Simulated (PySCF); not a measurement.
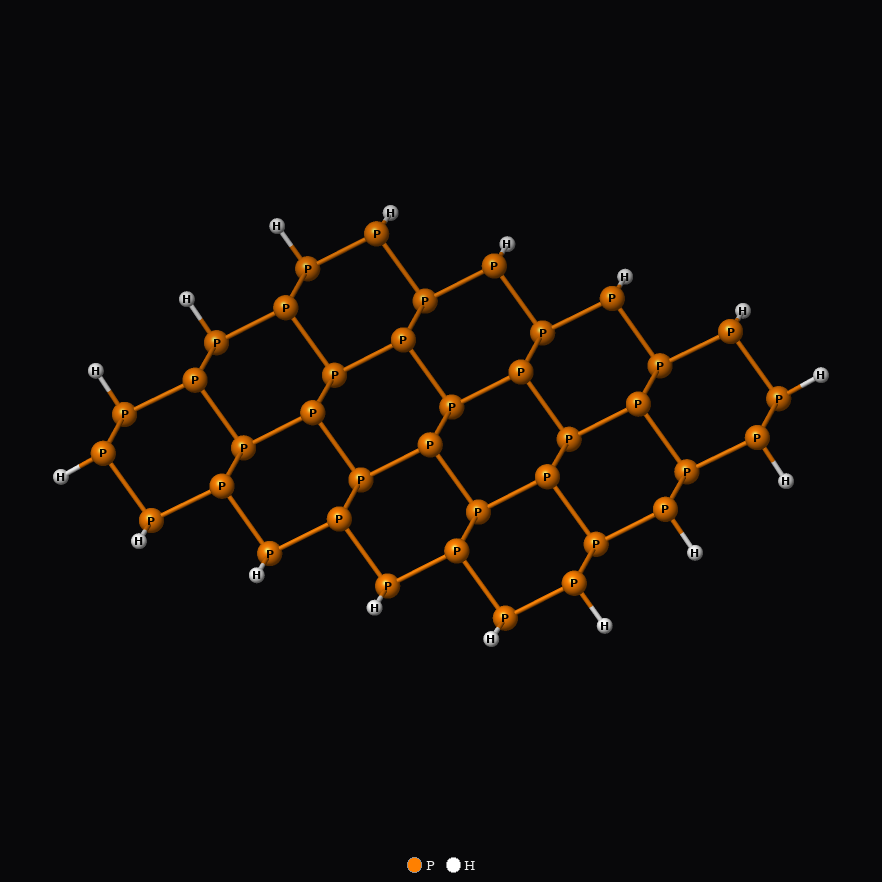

The geometry was computed by an optimisation with GFN2-xTB. No frequency run is at hand to confirm it as a minimum. Properties computed with KT3/pcSseg-1, gas phase (PySCF 2.14.0).

Computed properties:

The species is P38H16.
- HOMO energy (Kohn–Sham orbital): −5.56 eV
- LUMO energy (Kohn–Sham orbital): −3.00 eV
- HOMO–LUMO gap: 2.55 eV

The geometry is semi-empirical. Around P such bond lengths and angles can be off by a tenth of an ångström or more and by several degrees, and values that hang on the shape move with them.

The KT3/pcSseg-1 NMR shielding run behind this (54 atoms in its input) took 51 s of wall time on 4 threads of Arm Neoverse V2, with a peak memory of 1.9 GiB. The host was shared, so the time is rough.
